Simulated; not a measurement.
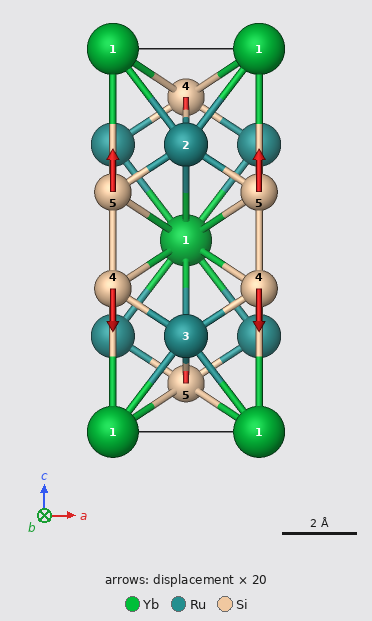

This is a relaxation of a crystal of YbSi2Ru2 (a generated structure, set up in I4/mmm). The starting structure is drawn; red arrows show the displacements (the part carried along by the change of the cell is left out), magnified 20 times.

The picture is a ball-and-stick view of the conventional cell (2 times the calculation's cell), seen along the b axis. Lengths and directions refer to the drawn axes.

Level of theory: DFT PBE, scalar-relativistic, plane waves, PAW; settings changed.

The input:
```yaml
crystal:
  lattice:
    - [-1.98401787, 1.98401787, 5.19576956]
    - [1.98401787, -1.98401787, 5.19576956]
    - [1.98401787, 1.98401787, -5.19576956]
  atoms:
    - { symbol: Yb, position: [0.0, 0.0, 0.0] }
    - { symbol: Ru, position: [0.75, 0.25, 0.5] }
    - { symbol: Ru, position: [0.25, 0.75, 0.5] }
    - { symbol: Si, position: [0.374, 0.374, 0.0] }
    - { symbol: Si, position: [0.626, 0.626, 0.0] }
basis:
  ecutwfc: 420
  ecutrho_ratio: 6
kpoints:
  mp_grid: { grid: [12, 12, 12] }
hamiltonian:
  xc: pbe
scf:
  occupations: { method: gaussian, width: 0.05 }
  initial_density: { chi_scale: 0.3 }
output:
  forces: true
  eigenvalues: true
  stress: true
relax:
  adjacent_minimum: "off"
  f_tol: 0.005
  max_steps: 80
  cell: { stress_tol: 0.05 }
```

Run as
```bash
dft run input.yaml --threads 8 --pin off --max-ram 14336MiB --backend cpu --events-out ev --progress --plain --runs-dir out
```

Describe the change and its energy.

Answer. The energy falls by 60.5 meV per atom in 4 accepted moves (5 points after the start). The largest force component goes from 0.29 to 0.004 eV/Å. Pressure: 4.82 GPa at the start and 0.01 GPa at the end. At 1 point the geometry stayed and the basis and grid were re-selected for the new cell (energy shift of 0.3 meV per atom at most each time). The largest moves relative to the cell, 0.060 Å, are those of Si4 and Si5. Si5 goes along +c. Ru and Yb stay in place. Cell: a = b 3.968 → 4.179 Å (+5.3 %), c 10.392 → 9.619 Å (−7.4 %). Volume +2.7 %. Among the contacts that change: Yb1–Si4 3.886 → 3.538 Å, Ru2–Ru3 2.806 → 2.955 Å, Yb1–Si4 (another image) 3.096 → 3.217 Å, Yb1–Ru2 3.269 → 3.186 Å. The space group stays I4/mmm (No. 139). Cost: 16 s on 8 threads of Intel(R) Xeon(R) 6975P-C (Granite Rapids), with other jobs on the host, peak memory 0.88 GiB.

Limits of the set-up: 4f states are treated without a Hubbard U.
